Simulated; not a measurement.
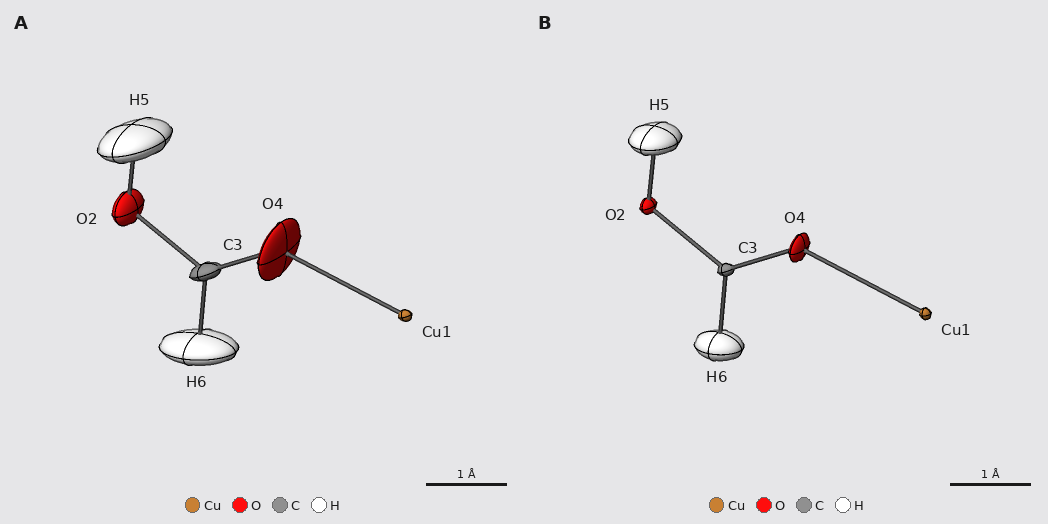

Displacement ellipsoids at the 50 % level, scaled by 1.5, from the internal vibrations of the free molecule (harmonic, no overall translation or rotation; no half-axis is drawn under 0.075 Å). The species has charge +1 and is a spin singlet. Vibrations computed with RKS PBE0-D4/def2-TZVP. One panel is for 100 K, the other for 600 K.

> Which panel is for 600 K?

A.

> How much does the mean-square displacement of O4 grow, and why?

U_eq goes from 0.0054 to 0.0247 Å², a factor of 4.6. Modes below kT (417 cm⁻¹ at 600 K) grow about in proportion to T, and the lowest lies at 110 cm⁻¹; the mean-square amplitude of a mode is its zero-point value times coth(ħω/2kT), which comes close to 1 only above about 3kT.

Cost: the PBE0-D4/def2-TZVP vibrational analysis behind this (6 atoms in its input) took 51 s on 4 threads (processor not recorded). The program was a development build.
